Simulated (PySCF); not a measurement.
# C7H9Ga: what the fields show

```csv
atom,x (Å),y (Å),z (Å)
C,4.9932,-0.6442,0.1736
C,3.5655,-0.4455,0.1815
C,2.3688,-0.2793,0.1866
C,1.0222,-0.0959,0.1923
C,-0.1874,0.0748,0.1978
Ga,-2.1437,0.2911,0.1943
C,-2.8978,2.1594,-0.0896
C,-3.2568,-1.3886,0.4753
H,5.4498,-0.0435,-0.6139
H,5.2244,-1.6950,-0.0053
H,5.4180,-0.3480,1.1335
H,-2.8960,2.4245,-1.1508
H,-3.9313,2.2111,0.2654
H,-2.3117,2.9159,0.4386
H,-2.7208,-2.2846,0.1518
H,-3.5065,-1.5153,1.5326
H,-4.1969,-1.3247,-0.0803
```

Geometry: GFN2-xTB.

Method: wB97X-D/def2-SVPD, SCF density, gas phase (PySCF).

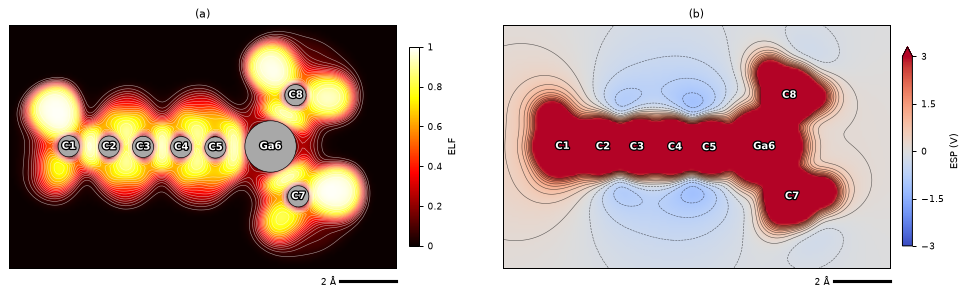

Figure 1. (a) electron localisation function; (b) electrostatic potential on the plane of atoms C7, Ga6 and C8. Grey discs cover the atomic cores in the ELF map.

Question: Describe what can be read from this map.

Answer: The section cuts through C and Ga sites. C–C (1.21 Å): the ELF peaks at about 0.85 between the atoms; a short, multiple covalent bond. C–Ga (1.97 Å): the ELF peaks at about 0.95 in the valence shell of C, 0.7 Å from its nucleus, and is about 0.50 at the midpoint. C–C (1.36 Å): the ELF peaks at about 0.95 between the atoms; a covalent bond. C–Ga (2.03 Å): the ELF peaks at about 0.90 in the valence shell of C, 0.7 Å from its nucleus, and is about 0.65 at the midpoint. In this plane, outside the dense part of the molecule, the potential is most negative (−1.1 V) near C5.

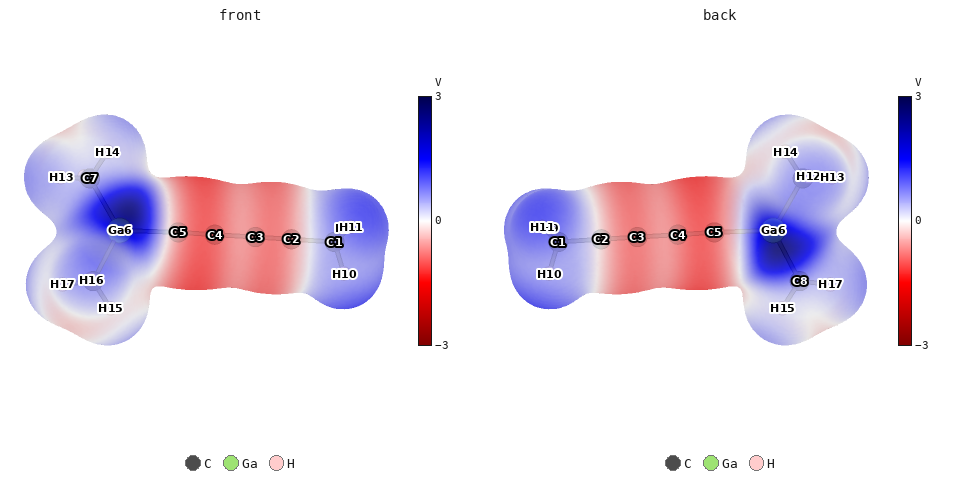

Figure 2. The electrostatic potential painted on the density surface at 0.002 e/bohr³, seen from the front and from behind; red is negative and blue positive.

Question: Describe the electrostatic potential map.

Answer: The most negative region (about −1.0 V) lies over C4 and C5, the most positive (about +2.5 V) over Ga6.

Run time: the TDDFT wB97X-D/def2-SVPD run behind this (17 atoms in its input) took 2.4 min of wall time on one thread of Arm Neoverse N1, with a peak memory of 1.1 GiB. The host was shared, so the time is rough.
